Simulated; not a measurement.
# Where K sits on Al(110)

K atoms on one face of an Al(110) slab of five planes, one for every four atoms of the outermost plane. The atoms were relaxed with PBE with D3(BJ) dispersion. Deeper planes are drawn paler.

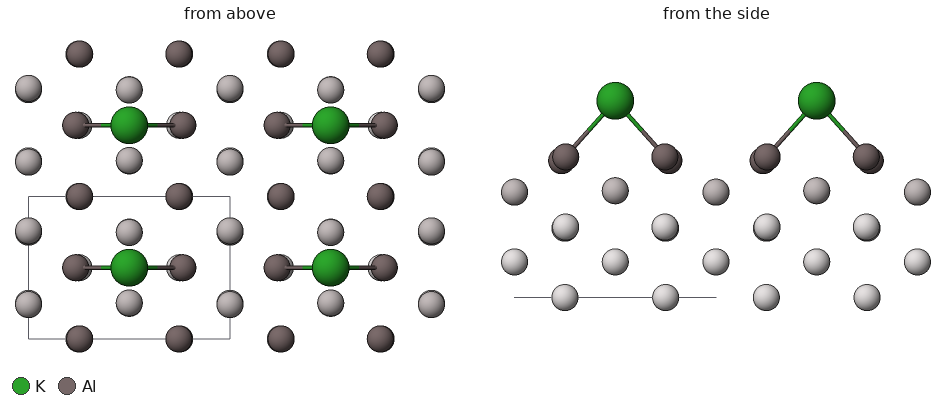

Each K sits on a bridge between two atoms, 2.33 Å above the outermost plane of Al, with K–Al distances of 3.23 Å. Whether another site would be lower in energy isn't told by this run.

Cost of the run (relaxation of atoms and DOS, PBE-D3(BJ), KAl20, 21 atoms, k-mesh 4×5×1, cutoff 420 eV): 1.8 min of wall time on 4 threads of Arm Neoverse V2, shared host.
